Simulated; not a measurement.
## Geometry relaxation of SiH₄O₄

System: SiH₄O₄.
Method: PBE0-DH/CRENBL, RKS, dispersion D3(BJ), dkh2, core potentials CRENBL.

The geometry comes from this level: PBE0-D4/def2-TZVP.

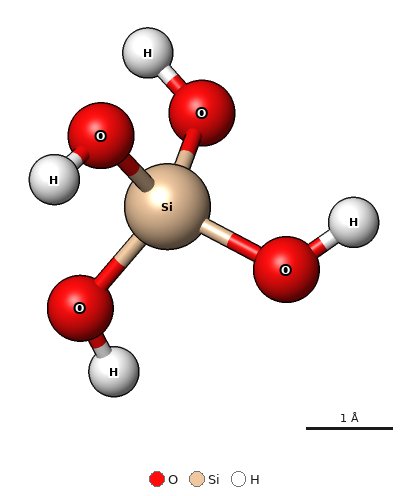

*The starting structure (ball-and-stick view, seen at a tilt).*

Bond lengths as drawn: H–O 0.96 Å and O–Si 1.63 Å.

**Input**
```yaml
crystal:
  periodic: [false, false, false]
  atoms:
    - {symbol: O, position_ang: [-0.969050, 0.776350, -1.057560]}
    - {symbol: Si, position_ang: [0.000010, 0.000030, -0.000040]}
    - {symbol: O, position_ang: [1.527610, 0.433680, -0.372150]}
    - {symbol: O, position_ang: [-0.043140, -1.629280, -0.059900]}
    - {symbol: O, position_ang: [-0.515400, 0.419370, 1.489460]}
    - {symbol: H, position_ang: [-0.639460, 0.869750, -1.952330]}
    - {symbol: H, position_ang: [2.226280, -0.135170, -0.046190]}
    - {symbol: H, position_ang: [-0.768040, -2.056130, 0.398680]}
    - {symbol: H, position_ang: [-0.818790, 1.321420, 1.600040]}
basis:
  gaussian: {orbitals: CRENBL.json, fitting: {mean_field: x2c-jfit}}
hamiltonian: {xc: {name: PBE0-DH}, dispersion: {method: d3bj, functional: pbe0}, pseudopotentials: {relativity: dkh2}}
correlation: {electrons: all}
relax: {max_steps: 30}
```

Launched with:
```bash
dft run input.yaml --threads 1 --pin off --max-ram 3480MiB --events-out events.jsonl --progress --plain --runs-dir runs
```

**What the program printed**
```
Error: YAML parse error: error: line 15 column 113: unknown variant `dkh2`, expected one of scalar, none
  --> <input>:15:66
   |
13 | …
14 | …an_field: x2c-jfit}}
15 | …method: d3bj, functional: pbe0}, pseudopotentials: {relativity: dkh2}}
   |                                                                  ^ unknown variant `dkh2`, expected one of scalar, none
16 | …
17 | …
   |
```

**What the run reported**

| quantity | value |
| --- | --- |
| outcome | refused by the program |
| hardware | 1 thread of Arm Neoverse V1, 112 GiB of memory available, shared host |

**What went wrong**

Some settings of this run were drawn to be unusual or wrong (relativity set to dkh2 (from default)). The program refused the input: “YAML parse error: error: line 15 column 113: unknown variant `dkh2`, expected one of scalar, none --> <input>:15:66 | 13 | … 14 | …an_field: x2c-jfit}} 15 | …method: d3bj, functional: pbe0}, pseudopotentials: {relativity: dkh2}} | ^ unknown variant `dkh2`, expected one of scalar, none 16 | … 17 | … |”

The run behind this (9 atoms in its input) lasted 0.02 s of wall time on one thread of Arm Neoverse V1. The machine was shared with other jobs. The program was a development build.
